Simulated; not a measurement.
```xyz
8

C    -0.5660    0.1501   -0.4846
O     0.4190    0.6706    0.3707
Ge    0.2942   -1.1482    0.6195
S    -0.2135    0.1155   -2.2477
H    -0.2511    1.4567   -2.4334
H    -1.5916    0.4778   -0.2547
H     1.5198   -1.8973    0.1106
H    -0.2652   -1.5020    1.9943
```

Theory: RKS PBE0/def2-SVP.

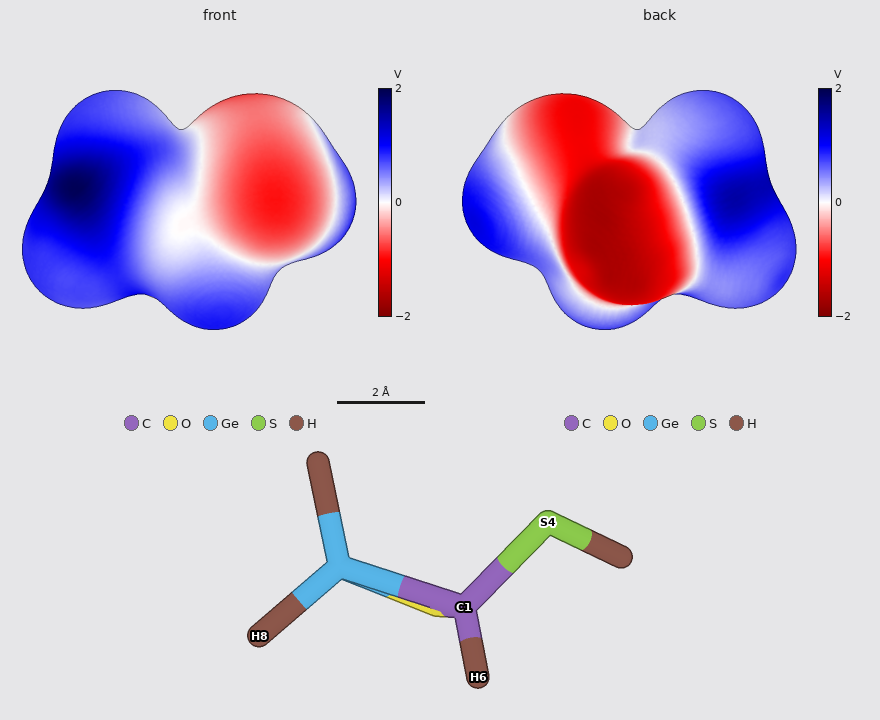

CH4GeOS. The electrostatic potential painted on the density surface at 0.002 e/bohr³, seen from the front and from behind; red is negative and blue positive. The bare structure is drawn below in the same view.

Q: Describe the electrostatic potential map.

A: The most negative region (about −1.7 V) lies over O2, the most positive (about +1.9 V) over Ge3. O2 is a likely acceptor of a hydrogen bond.

Run time: the PBE0/def2-SVP relaxation behind this (8 atoms in its input) took 31 s on 2 threads of Intel Xeon 6975P-C (Granite Rapids), with a peak memory of 0.23 GiB. The host was shared, and the program was a development build.
